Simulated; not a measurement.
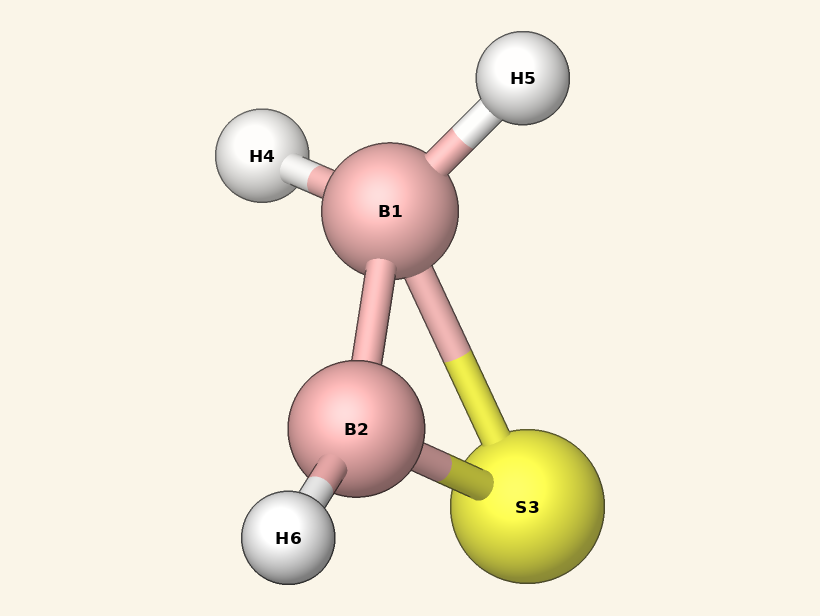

State: charge −1, singlet. The computed structure is the end point of a PBE-D4/def2-SVPD optimisation. No frequency run is at hand to confirm it as a minimum.

Which bond is the longest?

B1–S3, 2.115 Å.

Time and hardware: the calculation behind this (6 atoms in its input) needed 11 s of wall time on 2 threads of Arm Neoverse V1. The host was shared with other jobs. The program was a development build.
